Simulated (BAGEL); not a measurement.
**C2H5FOSi (SMILES FC1CO[SiH2]1): HF/6-31G(d) (density fitting with cc-pvqz-jkfit, spherical functions)**

What is the vertical ionisation energy of C2H5FOSi at HF/6-31G* (density fitting with cc-pvqz-jkfit, spherical functions)? 

The results are computed with BAGEL 1.2.2.

### Step 1. The system as given

C2H5FOSi has 10 atoms, charge 0, and is taken as a singlet. SMILES: `FC1CO[SiH2]1`. Geometry: relaxed at PBE0-D4/def2-TZVP.

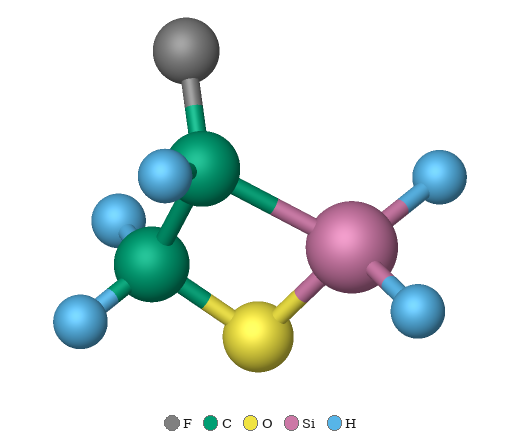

Viewed from a chosen angle; fluorine grey, carbon teal, oxygen yellow, silicon pink, hydrogen blue.

### Step 2. The energy at HF/6-31G(d) (density fitting with cc-pvqz-jkfit, spherical functions)

input.json

```json
{ "bagel": [

{
  "title": "molecule",
  "basis": "6-31gs.json",
  "df_basis": "cc-pvqz-jkfit",
  "angstrom": true,
  "geometry": [
    { "atom": "F", "xyz": [   -1.820400,   -0.327800,   -0.810900 ] },
    { "atom": "C", "xyz": [   -0.876100,   -0.083100,    0.166900 ] },
    { "atom": "C", "xyz": [    0.290700,   -1.089800,    0.153300 ] },
    { "atom": "O", "xyz": [    1.429900,   -0.216400,   -0.011900 ] },
    { "atom": "Si", "xyz": [    0.510300,    1.162100,   -0.206800 ] },
    { "atom": "H", "xyz": [   -1.390500,   -0.023800,    1.127800 ] },
    { "atom": "H", "xyz": [    0.197300,   -1.773400,   -0.695500 ] },
    { "atom": "H", "xyz": [    0.400800,   -1.665100,    1.076000 ] },
    { "atom": "H", "xyz": [    0.820800,    2.228700,    0.780400 ] },
    { "atom": "H", "xyz": [    0.520200,    1.737300,   -1.576300 ] }
  ]
},
{
  "title": "hf"
},
{
  "title": "print",
  "file": "orbitals.molden",
  "orbitals": true
}

]}
```

The basis set 6-31G* is read from a file made from the Basis Set Exchange's data (not shown).

Started as:

```
$ BAGEL_NUM_THREADS=1 BAGEL input.json > input.out
```

Output:

```text
* using 1 threads per process

  ===============================================================
  ===============================================================

  *** Geometry ***

  { "atom" : "F", "xyz" : [     -3.440057,     -0.619452,     -1.532379 ] },
  { "atom" : "C", "xyz" : [     -1.655589,     -0.157036,      0.315395 ] },
  { "atom" : "C", "xyz" : [      0.549343,     -2.059424,      0.289695 ] },
  { "atom" : "O", "xyz" : [      2.702119,     -0.408937,     -0.022488 ] },
  { "atom" : "Si", "xyz" : [      0.964327,      2.196051,     -0.390795 ] },
  { "atom" : "H", "xyz" : [     -2.627664,     -0.044975,      2.131233 ] },
  { "atom" : "H", "xyz" : [      0.372843,     -3.351240,     -1.314305 ] },
  { "atom" : "H", "xyz" : [      0.757402,     -3.146583,      2.033345 ] },
  { "atom" : "H", "xyz" : [      1.551087,      4.211633,      1.474742 ] },
  { "atom" : "H", "xyz" : [      0.983036,      3.283021,     -2.978775 ] },

  Number of auxiliary basis functions:      827

  Since a DF basis is specified, we compute 2- and 3-index integrals:
    o Being stored without compression. Storage requirement is 0.047 GB

  Number of basis functions:       84
  Number of electrons      :       48

    * METHOD: MOLECULE                             0.91

  *** RHF ***

  === Nuclear Repulsion ===
   240.1177483176

      * DIIS with orbital gradients will be used.

  === RHF iteration (6-31gs.json) ===
      0       -541.60602487          0.02011320           0.21
      1       -541.75675363          0.01341175           0.20
      2       -541.84227703          0.00173785           0.21
      3       -541.84435978          0.00048601           0.20
      4       -541.84450048          0.00010500           0.20
      5       -541.84451086          0.00004099           0.20
      6       -541.84451212          0.00001802           0.20
      7       -541.84451248          0.00000385           0.20
      8       -541.84451249          0.00000183           0.20
      9       -541.84451250          0.00000062           0.21
     10       -541.84451250          0.00000020           0.20
     11       -541.84451250          0.00000009           0.20
     12       -541.84451250          0.00000004           0.19
     13       -541.84451250          0.00000001           0.20
     14       -541.84451250          0.00000000           0.20
    * SCF iteration converged.

    * Permanent dipole moment:
           (    0.199669,    -0.229499,    -0.493911) a.u.

    * METHOD: HF                                   3.40

    * METHOD: PRINT                                0.02

  ===============================================================
```

It took 4.5 s on 1 thread of Arm Neoverse V1, shared host; peak memory 0.18 GiB.

### Step 3. The doublet cation, same level

input.json

```json
{ "bagel" : [

{
  "title" : "molecule",
  "basis" : "6-31gs.json",
  "df_basis" : "cc-pvqz-jkfit",
  "angstrom" : "true",
  "geometry" : [
    { "atom" : "F", "xyz" : [      -1.820400,      -0.327800,      -0.810900 ] },
    { "atom" : "C", "xyz" : [      -0.876100,      -0.083100,       0.166900 ] },
    { "atom" : "C", "xyz" : [       0.290700,      -1.089800,       0.153300 ] },
    { "atom" : "O", "xyz" : [       1.429900,      -0.216400,      -0.011900 ] },
    { "atom" : "Si", "xyz" : [       0.510300,       1.162100,      -0.206800 ] },
    { "atom" : "H", "xyz" : [      -1.390500,      -0.023800,       1.127800 ] },
    { "atom" : "H", "xyz" : [       0.197300,      -1.773400,      -0.695500 ] },
    { "atom" : "H", "xyz" : [       0.400800,      -1.665100,       1.076000 ] },
    { "atom" : "H", "xyz" : [       0.820800,       2.228700,       0.780400 ] },
    { "atom" : "H", "xyz" : [       0.520200,       1.737300,      -1.576300 ] }
  ]
},

{ "title" : "uhf", "charge" : 1, "nopen" : 1 },

{ "title" : "print", "file" : "orbitals.molden", "orbitals" : "true" }

]}
```

The basis set 6-31G* is read from a file made from the Basis Set Exchange's data (not shown).

Started as:

```
$ BAGEL_NUM_THREADS=1 BAGEL input.json > input.out
```

Output:

```text
* using 1 threads per process

  ===============================================================
  ===============================================================

  *** Geometry ***

  { "atom" : "F", "xyz" : [     -3.440057,     -0.619452,     -1.532379 ] },
  { "atom" : "C", "xyz" : [     -1.655589,     -0.157036,      0.315395 ] },
  { "atom" : "C", "xyz" : [      0.549343,     -2.059424,      0.289695 ] },
  { "atom" : "O", "xyz" : [      2.702119,     -0.408937,     -0.022488 ] },
  { "atom" : "Si", "xyz" : [      0.964327,      2.196051,     -0.390795 ] },
  { "atom" : "H", "xyz" : [     -2.627664,     -0.044975,      2.131233 ] },
  { "atom" : "H", "xyz" : [      0.372843,     -3.351240,     -1.314305 ] },
  { "atom" : "H", "xyz" : [      0.757402,     -3.146583,      2.033345 ] },
  { "atom" : "H", "xyz" : [      1.551087,      4.211633,      1.474742 ] },
  { "atom" : "H", "xyz" : [      0.983036,      3.283021,     -2.978775 ] },

  Number of auxiliary basis functions:      827

  Since a DF basis is specified, we compute 2- and 3-index integrals:
    o Being stored without compression. Storage requirement is 0.047 GB

  Number of basis functions:       84
  Number of electrons      :       48

    * METHOD: MOLECULE                             0.88

  *** Open-shell HF ***

  === Nuclear Repulsion ===
   240.1177483176

      * DIIS with orbital gradients will be used.

  === UHF iteration (6-31gs.json) ===
      0       -541.17945745          0.04478582           0.40
      1       -541.33133272          0.03470086           0.39
      2       -541.39693895          0.02533547           0.39
      3       -541.47175159          0.00151655           0.39
      4       -541.47299969          0.00071417           0.39
      5       -541.47337020          0.00042221           0.39
      6       -541.47365673          0.00022874           0.39
      7       -541.47376945          0.00013535           0.40
      8       -541.47381028          0.00008514           0.39
      9       -541.47383611          0.00005220           0.39
     10       -541.47384536          0.00003600           0.39
     11       -541.47384887          0.00002524           0.38
     12       -541.47385079          0.00001557           0.38
     13       -541.47385128          0.00000885           0.39
     14       -541.47385147          0.00000589           0.38
     15       -541.47385155          0.00000350           0.38
     16       -541.47385158          0.00000224           0.39
     17       -541.47385159          0.00000159           0.38
     18       -541.47385159          0.00000111           0.39
     19       -541.47385160          0.00000085           0.39
     20       -541.47385160          0.00000065           0.39
     21       -541.47385160          0.00000050           0.40
     22       -541.47385160          0.00000032           0.39
     23       -541.47385160          0.00000026           0.39
     24       -541.47385160          0.00000020           0.38
     25       -541.47385160          0.00000011           0.38
     26       -541.47385160          0.00000007           0.37
     27       -541.47385160          0.00000005           0.39
     28       -541.47385160          0.00000004           0.38
     29       -541.47385160          0.00000003           0.38
     30       -541.47385160          0.00000002           0.38
     31       -541.47385160          0.00000002           0.38
     32       -541.47385160          0.00000001           0.38
    * SCF iteration converged.

    * S^2 (UHF) is 0.7589

    * Permanent dipole moment:
           (    0.547331,    -0.467237,    -0.754267) a.u.

    * METHOD: UHF                                 13.13

    * METHOD: PRINT                                0.02

  ===============================================================
```

It took 14 s on 1 thread of Arm Neoverse V1, shared host; peak memory 0.18 GiB.

### Step 4. Outcome

Level: HF/6-31G* (density fitting with cc-pvqz-jkfit, spherical functions).

| quantity | value |
| --- | --- |
| singlet C2H5FOSi: total energy | -541.84451 Eh |
| singlet C2H5FOSi: dipole moment | 1.47 D |
| singlet C2H5FOSi: HOMO energy | -11.47 eV |
| singlet C2H5FOSi: LUMO energy | 3.13 eV |
| singlet C2H5FOSi: HOMO–LUMO gap | 14.60 eV |
| doublet cation: total energy | -541.47385 Eh |
| doublet cation: ⟨S²⟩ | 0.759 |
| vertical ionisation energy (to the doublet cation) | 10.086 eV |

The vertical ionisation energy comes to 10.09 eV (973 kJ/mol). The negative HOMO energy of the first species, 11.47 eV, lies 1.39 eV above that difference.
